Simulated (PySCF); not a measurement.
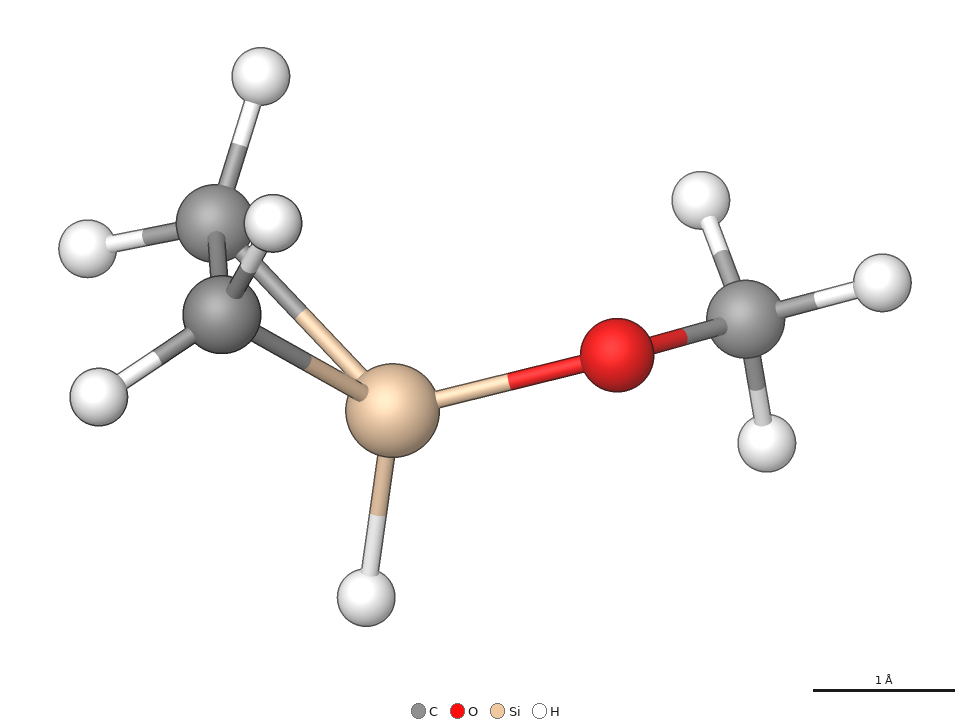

Ball-and-stick drawing of a structure.

Computed geometry: PBE0-D3(BJ)/def2-SVP optimisation. No frequency run is at hand to confirm it as a minimum.

Count the atoms of each element.

Answer. C₃H₈OSi, 13 atoms: 3 carbon, 8 hydrogen, 1 oxygen and 1 silicon.

What is its SMILES?

Answer. CO[SiH]1CC1

Timing: the PBE0-D3(BJ)/def2-SVP geometry optimisation behind this (13 atoms in its input) took 39 s on one thread of Arm Neoverse N1, with a peak memory of 0.47 GiB. The host was shared with other jobs, which can slow a run.
